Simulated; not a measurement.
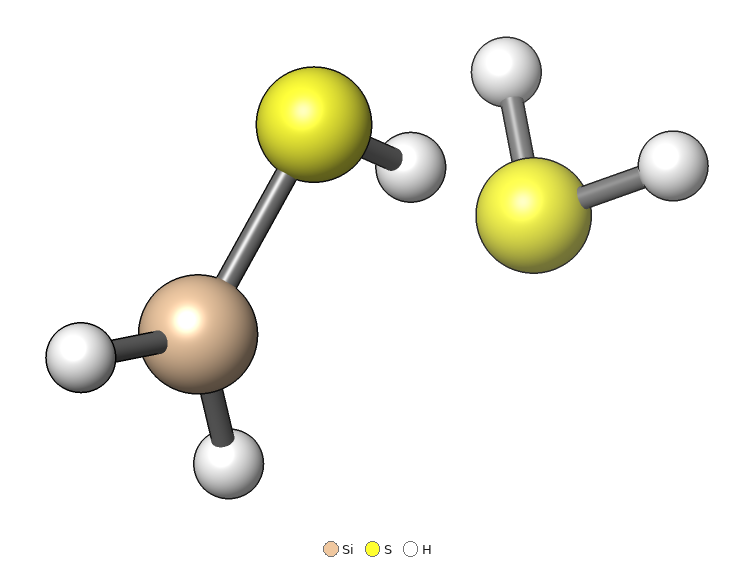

The species has charge +1 and is a spin singlet. Computed geometry: PBE-D4/def2-SVP optimisation. No frequency run is at hand to confirm it as a minimum. Properties computed with RKS PBE-D4/def2-SVP.

> Estimate the dispersion correction.

−14.8 kJ/mol.

Timing: the run behind this (8 atoms in its input) took 33 s (wall time) on 2 threads of Arm Neoverse V2. The host was shared, and the program was a development build.
